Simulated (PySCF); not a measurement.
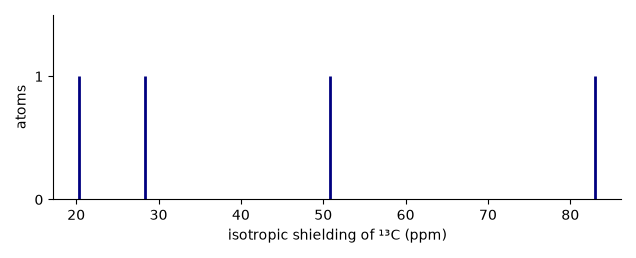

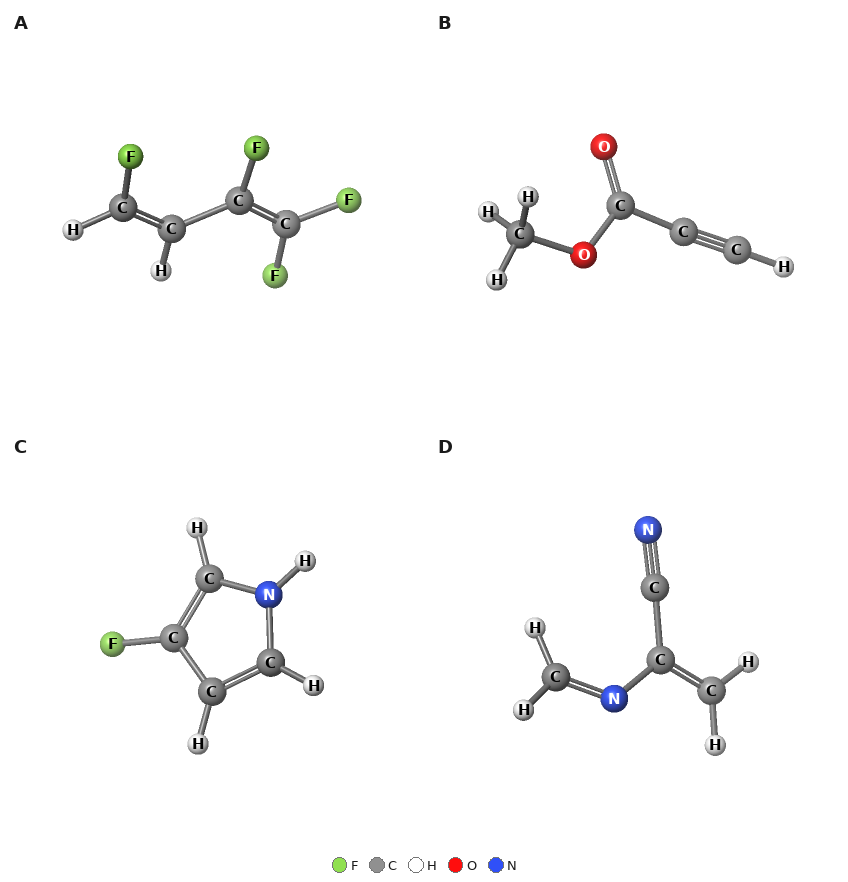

The sticks are computed shieldings of one of the molecules, for one fixed geometry (GFN2-xTB) with near-equal lines merged to their mean. Low shielding means a high chemical shift. Method: GIAO PBE0/pcSseg-1 NMR shielding, non-relativistic, gas phase (PySCF 2.14.0).

Match the spectrum to a structure.

A, `F/C=C\C(F)=C(F)F`. Its 4 C atoms give lines at 20.3, 28.3, 50.8, 83.1 ppm.

Cost: 4 timed runs behind this (PBE0/pcSseg-1 NMR shielding; inputs of 10 atoms) needed 8.1 to 12 s of wall time each, on one thread (processor not recorded).
